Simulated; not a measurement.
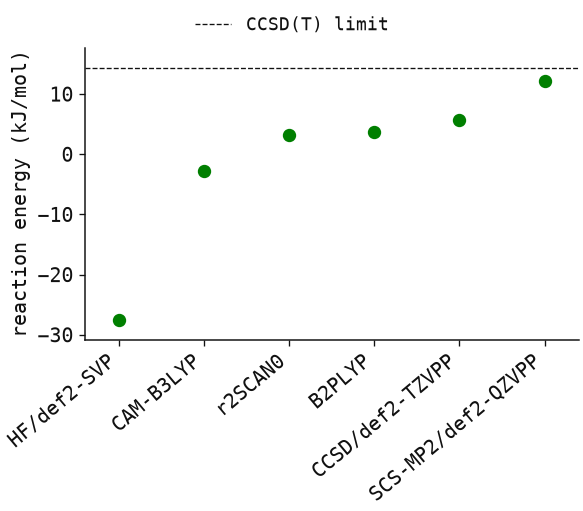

Electronic reaction energy of C₂H₈OSi (CC(O)[SiH3]) + H₂O (O) → C₂H₆O₂ (CC(O)O) + SiH₄ ([SiH4]) (SMILES in brackets) at several levels (functionals in def2-TZVPP unless a basis is named), isolated molecules at PBE0-D4 triple-zeta geometries, minima by their frequencies, no zero-point or thermal terms. The line is frozen-core CCSD(T) at the basis limit (MP2 extrapolated from triple and quadruple zeta, plus CCSD(T) less MP2 in a smaller set). B2PLYP holds a correlation term that converges slowly with the basis, so part of the distance to the limit is basis error. No dispersion term is added to B2PLYP. The distance of HF/def2-SVP, CCSD/def2-TZVPP and SCS-MP2/def2-QZVPP to the limit includes basis error. The limit lies 7.6 kJ/mol from CCSD(T)/def2-TZVPP, so the line itself is uncertain by a part of that.

Q: Which level comes closest to the line (CCSD(T) limit), and which misses most?

A: Closest SCS-MP2/def2-QZVPP (12.1 kJ/mol), against 14.3 kJ/mol; farthest HF/def2-SVP (−27.6 kJ/mol).

Q: What do zero-point energy and temperature add?

A: Zero-point change 1.4 kJ/mol; at 298.15 K and 1 bar the CCSD(T) limit plus thermal terms gives an enthalpy of reaction of 12.4 and a free energy of 17.5 kJ/mol (harmonic PBE0-D4 modes, ideal gas).
